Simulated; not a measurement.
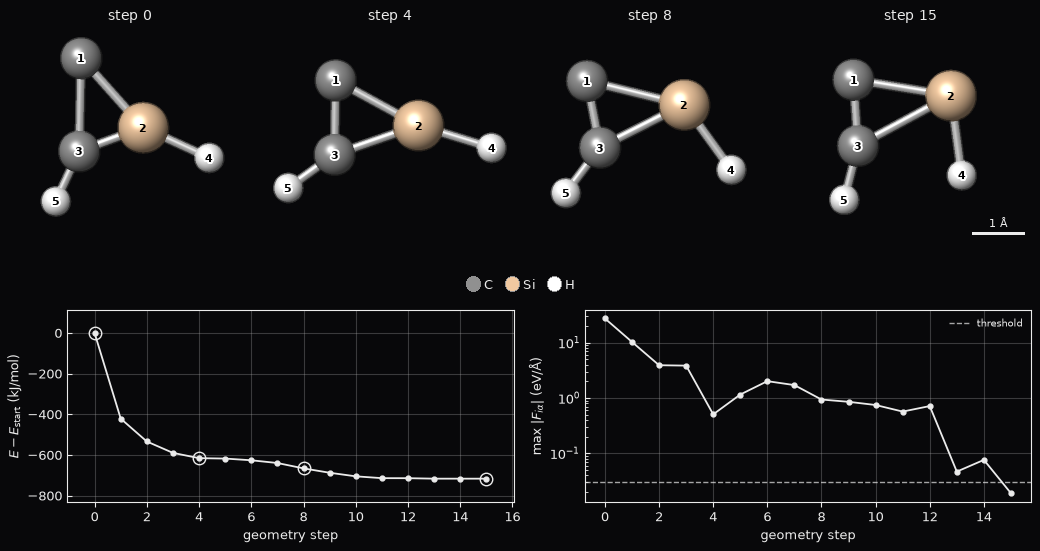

Frames of a relaxation of C2H2Si, marked on the history of the run. Style: ball-and-stick. Shown face on.

All numbers below come from RKS PBE-D4/def2-SVP. Set-up: force threshold 0.03 eV/Å; at most 250 steps.

Describe the path.

Answer. Si2 moves most after the best rigid fit: 0.83 Å. Largest moves by element: Si 0.83 Å, H 0.64 Å, C 0.45 Å. Near-neighbour distances that change, for instance: Si2–C3 1.338 → 2.074 Å, C1–C3 1.820 → 1.293 Å, Si2–H4 1.420 → 1.571 Å, C1–Si2 1.819 → 1.936 Å. Among the angles between lasting bonds that change: C3–Si2–H4 135.3° → 69.2°, C1–Si2–H4 156.2° → 106.6°, Si2–C1–C3 43.2° → 77.1°. The energy falls by 716.1 kJ/mol in 15 geometry steps. The largest force component goes from 27 to 0.019 eV/Å. From step 0 to 4: H5 moves most (0.60 Å), energy −615.2 kJ/mol. From step 4 to 8: H4 moves most (0.57 Å), energy −50.3 kJ/mol. From step 8 to 15: H4 moves most (0.58 Å), energy −50.6 kJ/mol.

```tsv
step	E − E(0), kJ/mol	largest force component, eV/Å
0	0.00	27.3600
1	-420.93	10.3039
2	-533.27	3.9113
3	-589.25	3.8477
4	-615.20	0.5064
5	-617.26	1.1551
6	-625.63	2.0156
7	-639.12	1.7108
8	-665.49	0.9384
9	-687.02	0.8537
10	-704.54	0.7471
11	-713.58	0.5683
12	-713.73	0.7151
13	-716.05	0.0467
14	-716.08	0.0761
15	-716.09	0.0190
```

Run time: the run behind this (5 atoms in its input) took 9 s of wall time on 2 threads of Arm Neoverse V2. The command was `dft run in.yaml --threads 2 --pin off --events-out ev --progress --plain --max-ram 4352MiB`. The host was shared with other jobs. The program was a development build.
